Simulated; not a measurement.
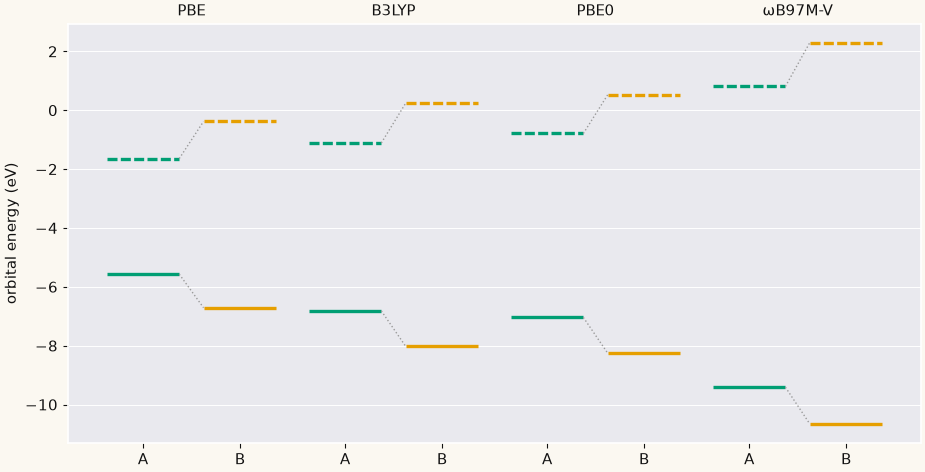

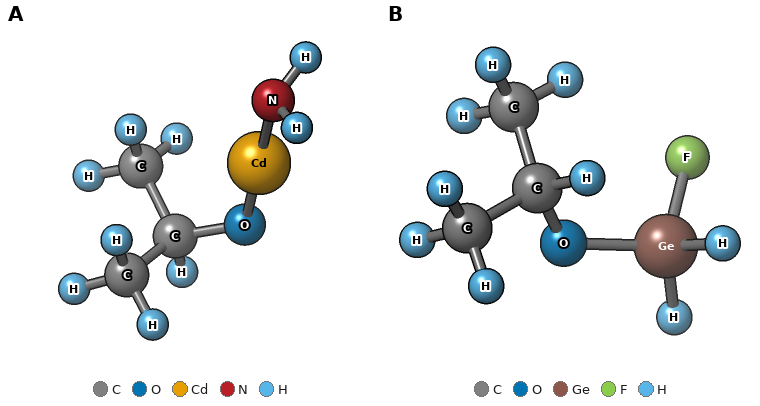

One change: A, C₃H₉CdNO (SMILES CC(C)[O][Cd][NH2]), becomes B, C₃H₉FGeO (SMILES CC(C)[O][GeH2][F]). CdNH₂ (bound through Cd) on O is replaced by GeH₂F (bound through Ge). HOMO (solid) and LUMO (dashed) computed in def2-TZVPP at PBE0-D4/def2-TZVP geometries, both minima by their frequencies, gas phase. Empty levels above zero depend strongly on the basis.

### What does the change do to HOMO and LUMO?

PBE: the HOMO falls by 1.14 eV, the LUMO rises by 1.26 eV, and the separation goes from 3.93 to 6.33 eV. B3LYP: the HOMO falls by 1.20 eV, the LUMO rises by 1.35 eV, and the separation goes from 5.70 to 8.25 eV. PBE0: the HOMO falls by 1.21 eV, the LUMO rises by 1.31 eV, and the separation goes from 6.25 to 8.77 eV. ωB97M-V: the HOMO falls by 1.24 eV, the LUMO rises by 1.48 eV, and the separation goes from 10.22 to 12.95 eV.

### Do the functionals agree on the effect?

They agree on the direction for both levels; the HOMO shift lies between −1.24 and −1.14 eV and the LUMO shift between 1.26 and 1.48 eV, while the separations themselves differ by up to 6.6 eV between functionals.

Note: core potentials past krypton; one conformer of each flexible molecule.
